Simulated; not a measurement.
# GeH₅NO: what the fields show

Input file:

```
crystal:
  periodic: [false, false, false]
  atoms:
    - {symbol: Ge, position_ang: [-1.115350, 0.126307, 0.039436]}
    - {symbol: N, position_ang: [1.011778, -0.099087, -0.013017]}
    - {symbol: O, position_ang: [-1.453600, -0.763031, -1.314851]}
    - {symbol: H, position_ang: [1.045504, -0.673310, -0.854118]}
    - {symbol: H, position_ang: [-1.135496, 1.679179, 0.067209]}
    - {symbol: H, position_ang: [-1.321613, -0.406957, 1.483622]}
    - {symbol: H, position_ang: [1.423622, -0.612846, 0.758537]}
    - {symbol: H, position_ang: [1.545152, 0.749845, -0.166920]}
basis:
  gaussian: {orbitals: def2-TZVPP}
hamiltonian: {xc: pbe0, dispersion: d4}
output: {orbitals: {seedname: orbitals}}
```

Command:

```sh
dft run in.yaml --threads 4 --pin off --events-out ev --progress --plain --max-ram 9574MiB
```

The product side of a reaction path; geometry: PBE0-D4/def2-TZVP.

Computed with an electronic-structure code, RKS PBE0-D4/def2-TZVPP.

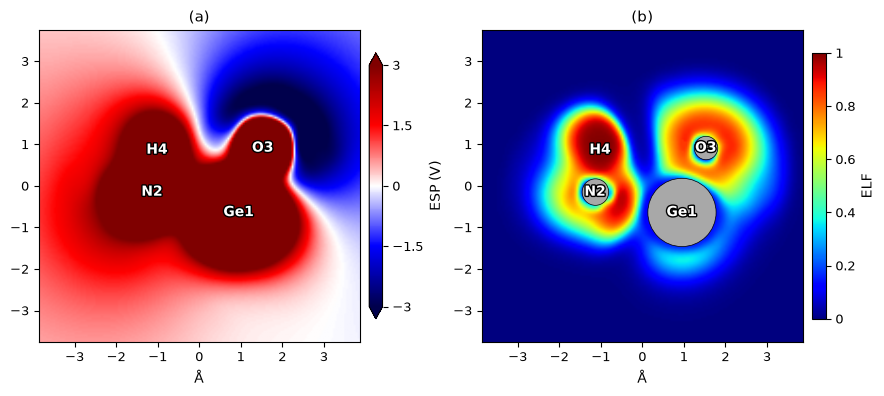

Figure 1. (a) electrostatic potential; (b) electron localisation function on the plane of atoms Ge1, N2 and H4. Grey discs cover the atomic cores in the ELF map.

### What does the map show?

Atoms in the plane: Ge, N, O and H.
Ge–O (1.66 Å): the ELF peaks at about 0.75 in the valence shell of O, 0.6 Å from its nucleus, and is about 0.30 at the midpoint.
Ge–N (2.14 Å): the ELF peaks at about 0.95 in the valence shell of N, 0.7 Å from its nucleus, and is about 0.45 at the midpoint.
N–H (1.02 Å): the ELF climbs to about 1 towards the hydrogen, as it does in any bond to H (an ordinary covalent bond to hydrogen).
The ELF also peaks beside O3, away from the bonds: lone-pair regions.
In this plane, outside the dense part of the molecule, the potential is most negative (−3.7 V) near O3.

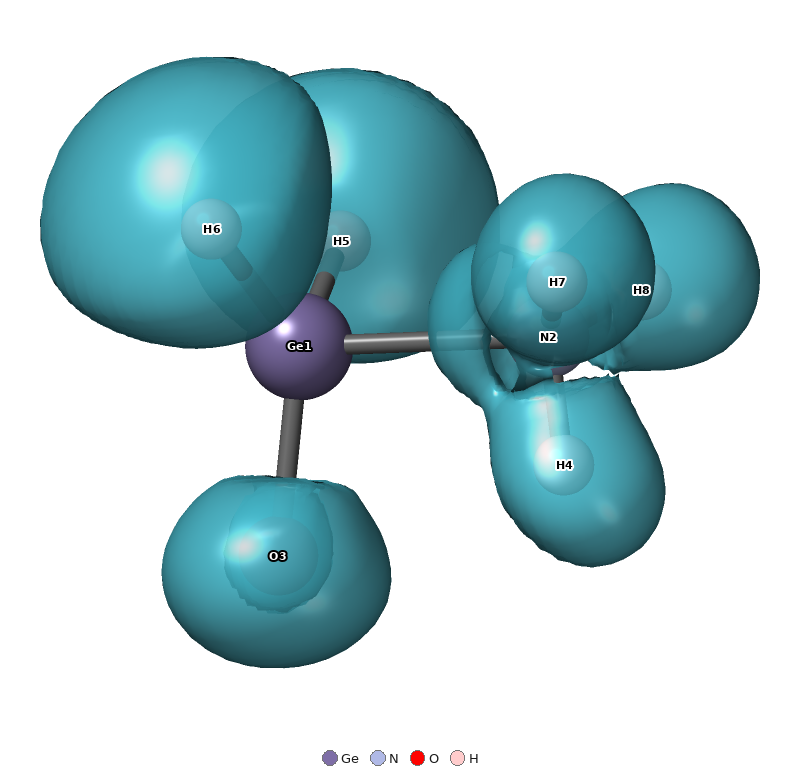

Figure 2. Isosurface of the ELF at 0.75 (cyan), seen at a tilt. Core shells and regions of very low density are left out.

### Identify the bonds, lone pairs and shells in this picture.

At this value the surface marks out two regions around hydrogen nuclei, one region wrapped around O (its valence shell) and one joined region spread over several atoms (H, N), in which their bonds and any lone pairs are merged.

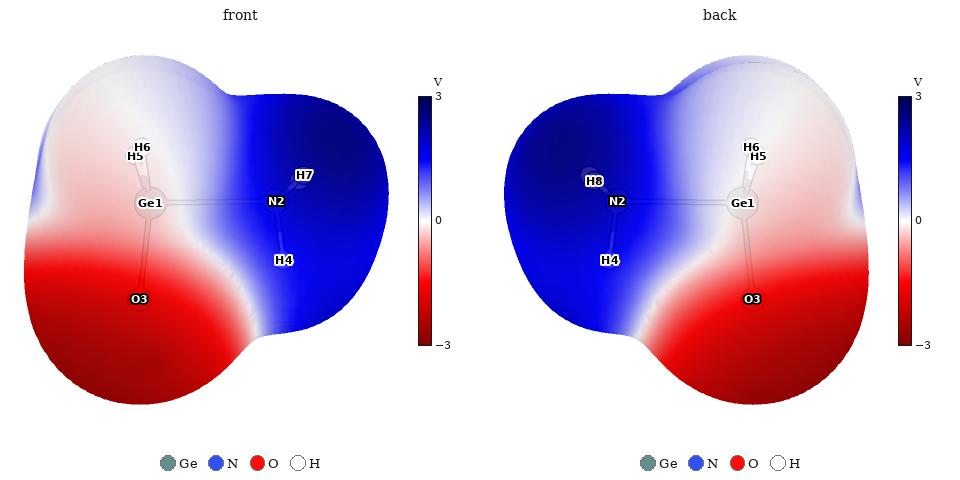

Figure 3. The molecular electrostatic potential painted on the density surface at 0.001 e/bohr³, seen from the front and from behind; the colour scale runs from red (negative) to blue (positive).

### Which sites attract a positive test charge, and which a negative one?

A positive charge is drawn to the negative regions and a negative charge to the positive ones. The most negative region (about −2.7 V) lies over O3, the most positive (about +2.5 V) over H7 and H8. O3 is a likely acceptor of a hydrogen bond.

Time and hardware: a run of the PBE0-D4/def2-TZVPP calculation behind this (8 atoms in its input) took 1.6 s of wall time on 4 threads of Arm Neoverse V1. The host was shared, and the program was a development build.
